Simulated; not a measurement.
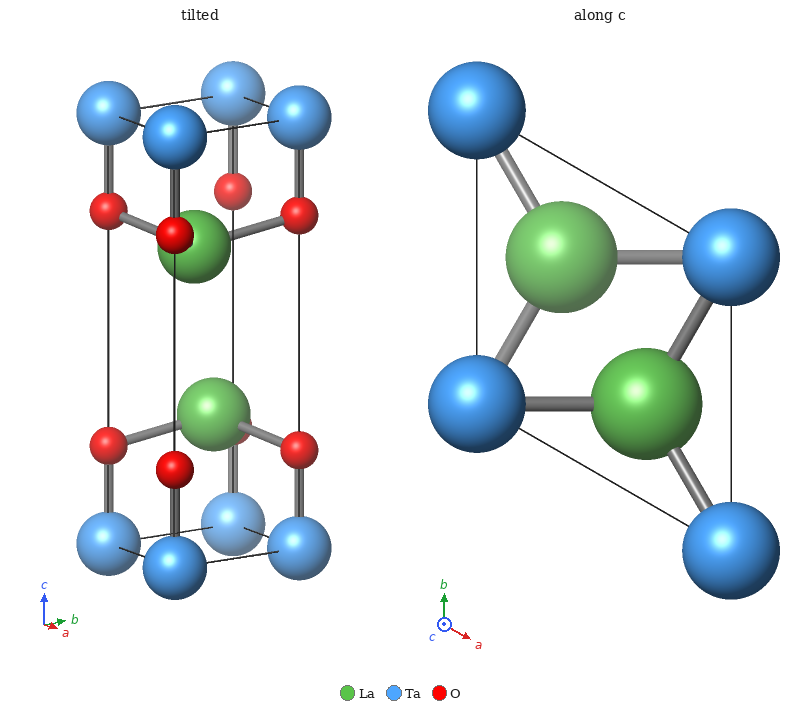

Shown here is a ball-and-stick view of the crystal, taken slightly off an axis and along the c axis. The conventional unit cell is outlined; an atom on or near a face, edge or corner is repeated at each equivalent position. Cell: a = 3.97 Å, b = 3.97 Å, c = 8.92 Å, α = 90.00°, β = 90.00°, γ = 120.00°.

Source of the structure: a random cell made by a generator, so it need not be a real form of the compound. Earlier steps of the study, as a rule a relaxation of our own, may have changed the cell and positions, so they can lie some per cent off the listed ones. An electronic-structure calculation with the program was run on it.

Q: Describe the arrangement of the atoms.

A: Composition: La₂TaO₂. The structure has P-3m1 (No. 164) symmetry and a primitive hexagonal lattice. Atoms per cell: 5 (2 La, 1 Ta, 2 O). Every La atom has three O at about 2.4 Å as neighbours. The neighbours of Ta are two O in a linear arrangement at about 2.0 Å. Around each O lie three La and one Ta in a distorted tetrahedral arrangement (about 2.4 Å to La, 2.0 Å to Ta). The bonds build La2TaO2 layers parallel to (001).

The calculation used DFT PBE, scalar-relativistic, plane waves, PAW, with plane-wave cutoff 420 eV, Brillouin-zone sampling on a 12×12×4 mesh, Gaussian smearing of 0.1 eV, no spin polarisation.

Q: Metal or not?

A: A metal: bands cross the Fermi level.

Q: List the Bader charges.

A: La +1.15 e; Ta +0.51 e; O -1.40 e.

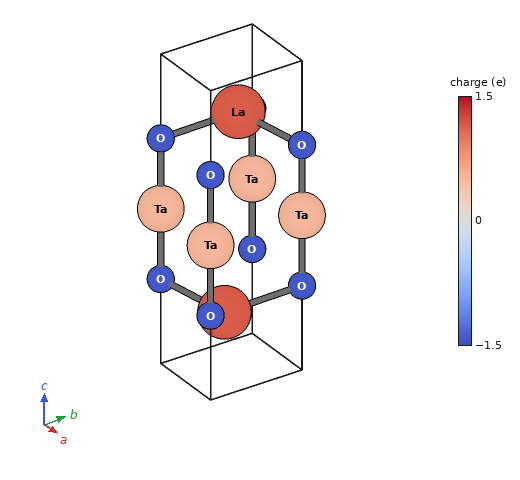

The atoms coloured by those charges. The run's cell of 5 atoms is drawn, so axes and origin can differ from the first picture.

Q: Are forces and stress small enough to call this relaxed?

A: Yes. All forces vanish to within 0.01 eV/Å. The pressure is 0.0 GPa, close to zero.

Time and hardware: the PBE single point behind this (5 atoms in its input) took 2.8 min (wall time) on one thread of AMD EPYC (Zen 3), with a peak memory of 0.65 GiB. Launch command: `dft run input.yaml --threads 1 --pin off --max-ram 2560MiB --backend cpu --events-out ev --progress --plain --runs-dir out`. The host was shared, so the time is rough. The program was a development build.
